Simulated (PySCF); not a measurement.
# C$_{5}$H$_{13}$NSi: NMR shielding calculation

The run: NMR shielding calculation of C$_{5}$H$_{13}$NSi. Method and program: GIAO PBE0/pcSseg-1 NMR shielding, non-relativistic, gas phase (PySCF 2.14.0).

The geometry comes from this level: GFN2-xTB, NEB image 0 of 0 to 8. It belongs to a series of runs on one base structure; here: NEB image 0 of 0 to 8. Figures and captions count atoms from 1; the log counts them from 0 in places.

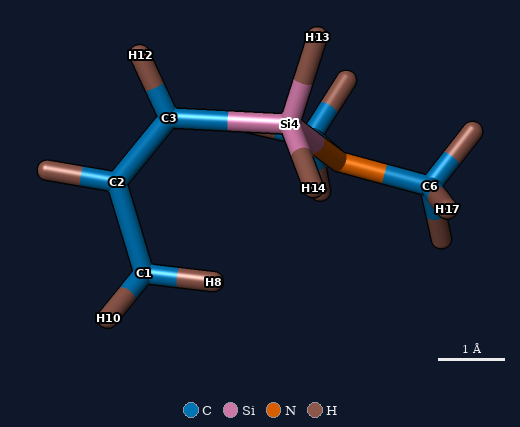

*The input geometry (stick view, seen at a tilt; atoms are numbered from 1 in the order of the input).*

### Input file
```
{"job": {"kind": "nmr", "xc": "PBE0", "basis": "pcSseg-1", "pop": false}, "charge": 0, "multiplicity": 1}
C      2.263800     0.814500    -0.363100
C      2.113500    -0.569400    -0.894500
C      1.192900    -1.444700    -0.512500
Si    -0.129600    -1.205700     0.803500
N     -1.087100     0.161700     0.373100
C     -2.037900     0.706400     1.306700
C     -1.431200     0.459500    -0.994500
H      1.534600     1.009800     0.417000
H      2.129700     1.540500    -1.165800
H      3.268000     0.952900     0.038100
H      2.837500    -0.838000    -1.659200
H      1.211100    -2.420300    -0.982900
H     -0.865300    -2.483800     0.906300
H      0.414600    -0.873300     2.126800
H     -2.130500     1.786300     1.156400
H     -3.033600     0.260300     1.187100
H     -1.698600     0.520700     2.322400
H     -1.484000     1.543600    -1.136100
H     -0.670100     0.056100    -1.657400
H     -2.403200     0.033700    -1.274200
```

The first line tells a small driver script what to run in PySCF; the rest is the geometry in Å.

Run as:
```bash
OMP_NUM_THREADS=1 python <driver script> task.json out
```

### Log
```
coarse grid: 16176 points
cycle   1  E = -542.0162632648  dE =  5.695e-01  |g| = 4.598e-01  |ddm| = 3.844e+00
cycle   2  E = -541.9938904389  dE =  2.237e-02  |g| = 5.593e-01  |ddm| = 1.063e+00
cycle   3  E = -542.0701729926  dE = -7.628e-02  |g| = 8.035e-02  |ddm| = 6.676e-01
cycle   4  E = -542.0713353349  dE = -1.162e-03  |g| = 3.101e-02  |ddm| = 9.105e-02
cycle   5  E = -542.0715513333  dE = -2.160e-04  |g| = 5.859e-03  |ddm| = 2.996e-02
cycle   6  E = -542.0715575175  dE = -6.184e-06  |g| = 3.269e-03  |ddm| = 7.539e-03
cycle   7  E = -542.0715600716  dE = -2.554e-06  |g| = 4.225e-04  |ddm| = 2.649e-03
final grid: 148800 points
cycle   8  E = -542.1116670736  dE = -3.382e-05  |g| = 8.950e-03  |ddm| = 2.875e-02
cycle   9  E = -542.1116589968  dE =  8.077e-06  |g| = 1.066e-02  |ddm| = 1.854e-02
cycle  10  E = -542.1116875216  dE = -2.852e-05  |g| = 1.260e-03  |ddm| = 1.104e-02
cycle  11  E = -542.1116878444  dE = -3.228e-07  |g| = 2.265e-04  |ddm| = 1.263e-03
cycle  12  E = -542.1116878546  dE = -1.022e-08  |g| = 6.186e-05  |ddm| = 2.384e-04
cycle  13  E = -542.1116878552  dE = -6.330e-10  |g| = 3.405e-05  |ddm| = 7.736e-05
cycle  14  E = -542.1116878555  dE = -2.908e-10  |g| = 6.629e-06  |ddm| = 3.348e-05
```

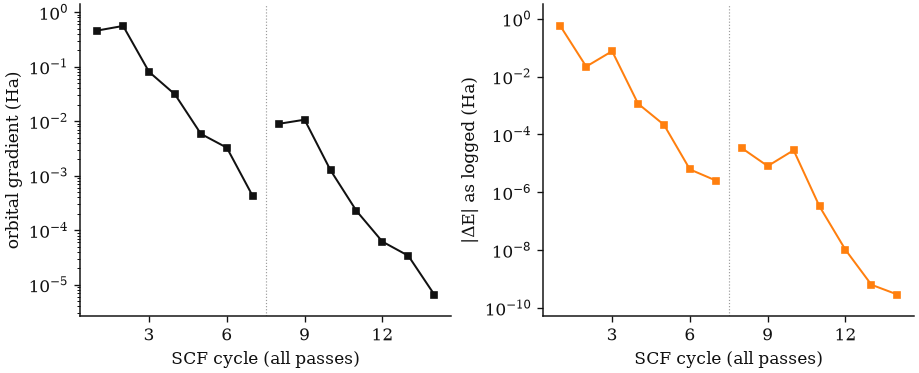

*Convergence of the self-consistent field: orbital gradient and size of the energy change against the SCF cycle. The dotted line marks the change from a coarse to the final integration grid.*

The first 7 cycles use a coarse grid, the final grid takes over at cycle 8, and the field converges after 14 cycles in all.

```
converged SCF energy = -542.1116878555

GIAO shielding tensors (ppm)
atom      isotropic    diamagn.    paramagn.     s11        s22        s33       span
  0 C      163.340     251.415     -88.075    147.648    159.605    182.767     35.119
  1 C       26.749     255.336    -228.587   -101.138     22.113    159.272    260.409
  2 C       59.219     262.261    -203.042    -49.221     61.634    165.245    214.466
  3 Si     390.828     882.614    -491.786    350.553    365.979    455.951    105.397
  4 N      252.916     328.309     -75.392    224.006    257.841    276.901     52.895
  5 C      145.721     243.180     -97.459    121.787    129.255    186.122     64.335
  6 C      147.421     246.896     -99.474    123.526    132.836    185.901     62.375
  7 H       29.252      34.019      -4.767     24.701     29.482     33.573      8.872
  8 H       29.818      31.142      -1.324     26.744     27.834     34.878      8.134
  9 H       29.830      28.873       0.958     26.326     27.109     36.056      9.730
 10 H       24.600      29.902      -5.302     22.730     23.778     27.293      4.562
 11 H       25.924      31.437      -5.513     24.197     25.939     27.637      3.439
 12 H       26.821      30.465      -3.644     23.138     24.574     32.751      9.613
 13 H       26.734      31.371      -4.637     24.311     24.707     31.185      6.874
 14 H       29.158      29.321      -0.163     24.637     26.836     36.002     11.364
 15 H       29.215      28.083       1.132     24.662     26.780     36.202     11.540
 16 H       28.840      29.653      -0.814     24.423     27.052     35.044     10.622
 17 H       29.421      31.561      -2.140     25.390     26.966     35.907     10.517
 18 H       28.614      33.023      -4.408     23.164     29.685     32.994      9.830
 19 H       29.485      30.234      -0.750     25.093     26.804     36.556     11.464
```

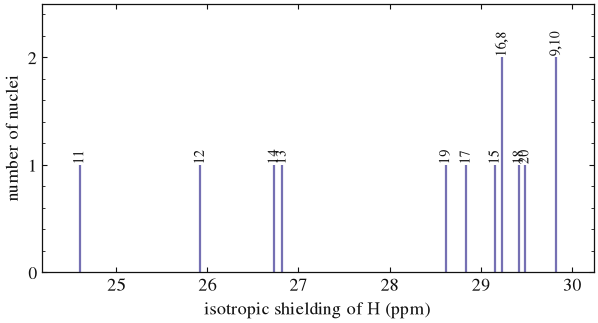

*Isotropic shieldings of the hydrogen nuclei in this fixed geometry, labelled by atom number; shielding grows to the right, so chemical shift grows to the left.*

The least shielded is H11 (24.6 ppm), the most shielded H10 (29.8 ppm).

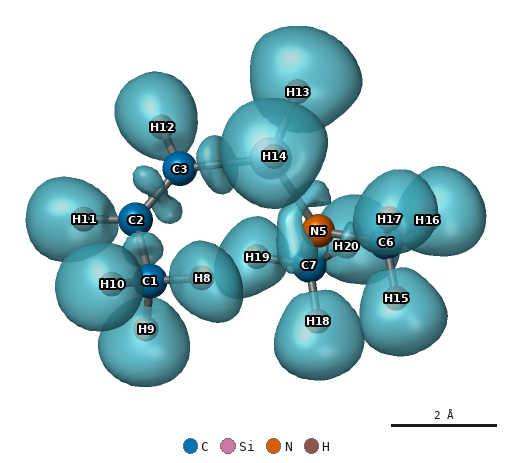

*Isosurface of the ELF at 0.85 (cyan), seen face on. Core shells and regions of very low density are left out.*

Values along the shortest contacts: C–C (1.33 Å): the ELF peaks at about 0.90 between the atoms (a multiple bond by its length, whose ELF region spreads away from the axis). C–N (1.44 Å): the ELF peaks at about 0.90 between the atoms, which marks a covalent bond.

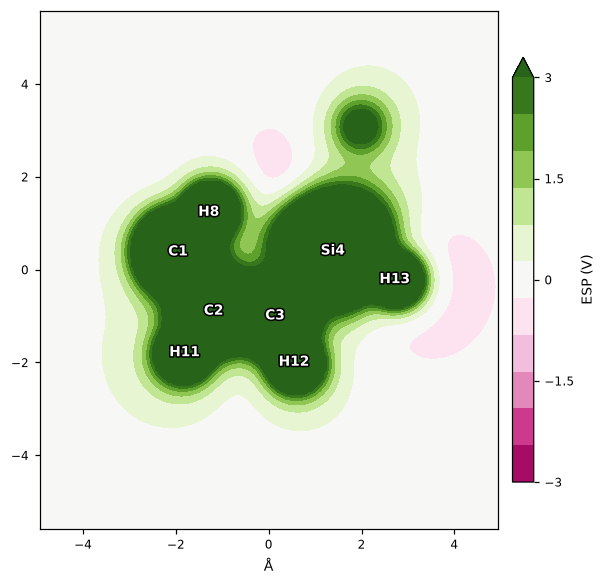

*Electrostatic potential on the plane of atoms C2, C1 and H8.*

### Results in brief

| quantity | value |
| --- | --- |
| outcome | converged |
| total energy | −542.111688 hartree |
| HOMO | −6.17 eV |
| LUMO | −0.32 eV |
| dipole moment | 1.09 D |
| isotropic shielding, C | 26.7 to 163.3 ppm |
| isotropic shielding, Si | 390.8 ppm |
| isotropic shielding, N | 252.9 ppm |
| isotropic shielding, H | 24.6 to 29.8 ppm |
| hardware | 1 CPU thread, shared host |
| wall time | 70 s |
| peak memory | 0.86 GiB |

Hardware: one thread of AMD EPYC. The machine was shared with other jobs.
